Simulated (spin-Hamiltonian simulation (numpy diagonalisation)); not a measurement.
# Two EPR spectra of a nitrogen-centred radical

Both are simulated powder spectra of a nitrogen-centred radical at 9.3 GHz, from spin Hamiltonians that differ in one respect. Spectrum 1 has spin S = 1/2; g = 2.0082, 2.0050 and 2.0022 along x, y and z; A(¹⁴N) = 22.8, 23.9 and 102 MHz along x, y and z.

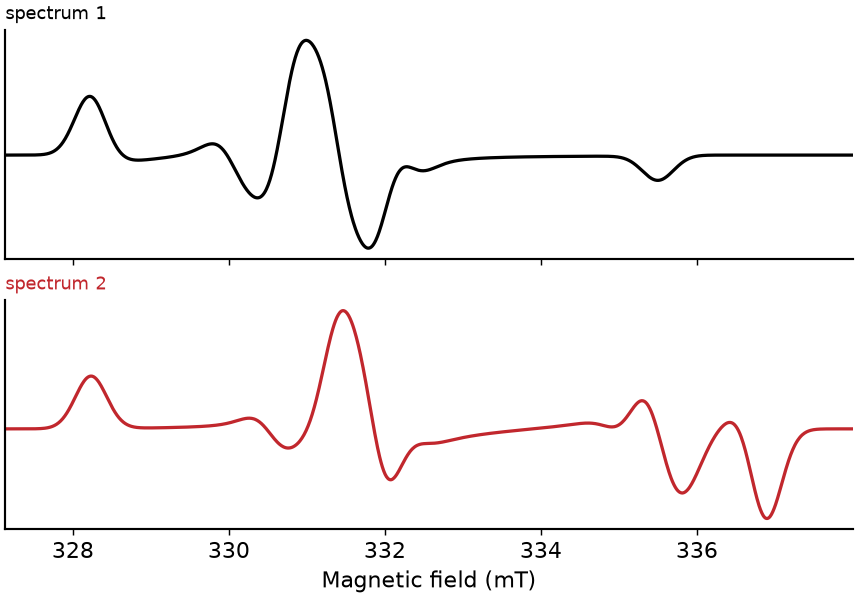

**Which parameter differs in spectrum 2?**

g along x went from 2.0082 to 1.9782. For crystallites with that axis along the field, this moves the resonance from 330.9 to 335.9 mT (hyperfine splitting left out). Signals of the other axes stay where they were.
